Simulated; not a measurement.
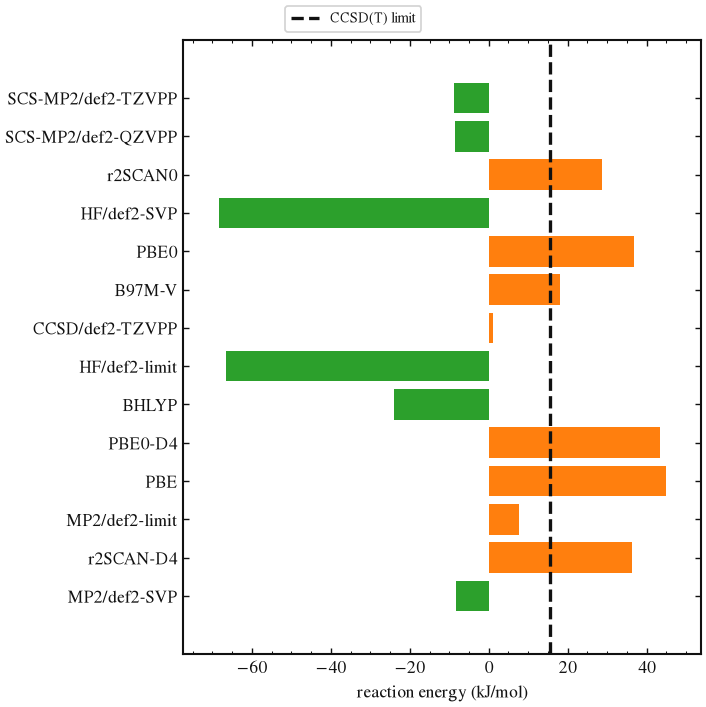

Electronic reaction energy of Al₂Si₂H₈O ([AlH2][SiH2][O][AlH][SiH3]) + C₂H₇NO (NCCO) → C₂H₉NOSi (OCCN[SiH3]) + Al₂SiH₆O ([AlH2][O][SiH2][AlH2]) (SMILES in brackets) at several levels (functionals in def2-TZVPP unless a basis is named), isolated molecules at PBE0-D4 triple-zeta geometries, minima by their frequencies, no zero-point or thermal terms. The line is frozen-core CCSD(T) at the basis limit (MP2 extrapolated from triple and quadruple zeta, plus CCSD(T) less MP2 in a smaller set). No dispersion term is added to r2SCAN0, PBE0, BHLYP and PBE. The distance of SCS-MP2/def2-TZVPP, SCS-MP2/def2-QZVPP, HF/def2-SVP, CCSD/def2-TZVPP and MP2/def2-SVP to the limit includes basis error.

> What range do the values span, the line included?

From −68.3 kJ/mol (HF/def2-SVP) to 44.8 kJ/mol (PBE).

> Give the values.

```tsv
level	kJ/mol	less CCSD(T) limit
SCS-MP2/def2-TZVPP	−8.8	−24.4
SCS-MP2/def2-QZVPP	−8.4	−24.1
r2SCAN0	28.7	13.0
HF/def2-SVP	−68.3	−84.0
PBE0	36.7	21.1
B97M-V	18.0	2.4
CCSD/def2-TZVPP	1.0	−14.6
HF/def2-limit	−66.6	−82.2
BHLYP	−24.0	−39.7
PBE0-D4	43.3	27.7
PBE	44.8	29.2
MP2/def2-limit	7.8	−7.8
r2SCAN-D4	36.4	20.7
MP2/def2-SVP	−8.3	−24.0
CCSD(T) limit	15.6	0.0
```

Caveats: one conformer of each flexible molecule.
